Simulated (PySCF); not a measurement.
Single-point calculation of CH6NSi (charge −1)

- system: CH6NSi, charge −1, multiplicity 3, SMILES C[N-][SiH3]
- method: MP2/def2-TZVP, UHF (PySCF 2.14.0)

The geometry is that of the parent species in another charge or spin state. The geometry comes from this level: GFN2-xTB.

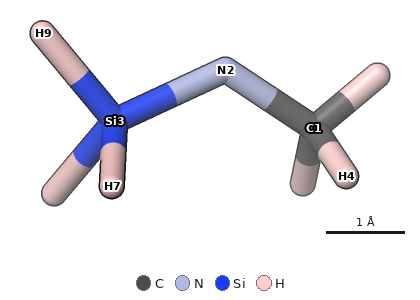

**Figure 1.** The structure (stick view, seen at a tilt; atoms are numbered from 1 in the order of the input).

### The input (job.py)
```python
from pyscf import gto, scf, mp

mol = gto.M(
    atom=[
    ('C', (-0.712670, 0.919970, -0.811790)),
    ('N', (-0.509930, 0.391650, 0.487660)),
    ('Si', (0.578670, -0.793220, 0.839100)),
    ('H', (0.184970, 1.402450, -1.260460)),
    ('H', (-1.495620, 1.699930, -0.774320)),
    ('H', (-1.052450, 0.176080, -1.567380)),
    ('H', (2.062060, -0.577760, 0.574520)),
    ('H', (0.451190, -2.171650, 0.208950)),
    ('H', (0.493780, -1.047460, 2.303720)),
],
    spin=2,
    verbose=3,
    max_memory=1860,
    basis='def2-tzvp',
    charge=-1,
)

hf = scf.UHF(mol)
hf.conv_tol = 1e-10
hf.kernel()
if not hf.converged:
    hf = hf.newton().run(hf.mo_coeff, hf.mo_occ)

pt = mp.MP2(hf, frozen=7).run()
e_final = pt.e_tot
print('E(%s) = %.9f' % ('MP2', e_final))
```

Machine: 1 thread of Arm Neoverse V1, 24 GiB of memory available, shared host.

Launch command:
```bash
OMP_NUM_THREADS=1 python job.py
```

### What the program printed
```
WARN: HOMO 0.0765033129271728 >= LUMO -0.224074283636419

converged SCF energy = -384.626544987616  <S^2> = 2.0130673  2S+1 = 3.0086989
E(UMP2) = -385.108916641767  E_corr = -0.482371654151111
E(SCS-UMP2) = -385.112696758753  E_corr = -0.486151771137256
E(MP2) = -385.108916642
```

### Summary

```csv
quantity,value
outcome,converged
total energy,−385.108917 hartree
SCF energy,−384.626545 hartree
correlation energy,−0.482372 hartree
basis functions,135
⟨S²⟩,2.013
wall time,18 s
peak memory,0.54 GiB
```

### Remarks

Also noted for this run: dipole of an ion depends on the origin.
